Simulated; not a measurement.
# Where the states of liquid mixture of acetonitrile and H₂O at 300 K lie

Liquid mixture of acetonitrile and H₂O at 300 K. The cell, 204 atoms, is a snapshot of molecular dynamics with a classical force field. Computed with PBE (a plane-wave cutoff of 420 eV and the Γ point alone). The curves show what each element contributes.

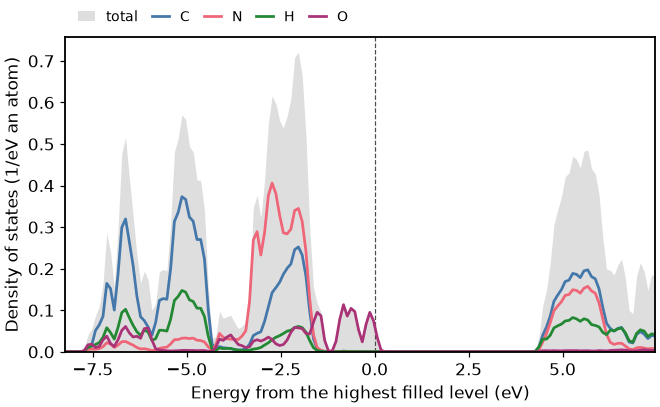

Filled and empty levels are 4.5 eV apart. Only the Γ point was run; other k-points may narrow this a little. The uppermost 1.5 eV of filled states are almost all O p. Above the gap the curves fall short of the total, since atomic orbitals describe the empty states only in part. PBE as a rule gives too small a gap. Another cell of the same composition would give somewhat different levels, above all at the edges of the gap, where single levels can stand apart from the rest.

Measured cost: 25 s on 8 threads of Intel Xeon Platinum 8175M at 2.50GHz (Skylake/Cascade Lake), shared host (SCF and DOS, PBE+D3(BJ), H107C58N29O10, 204 atoms, k-mesh 1×1×1, cutoff 420 eV).
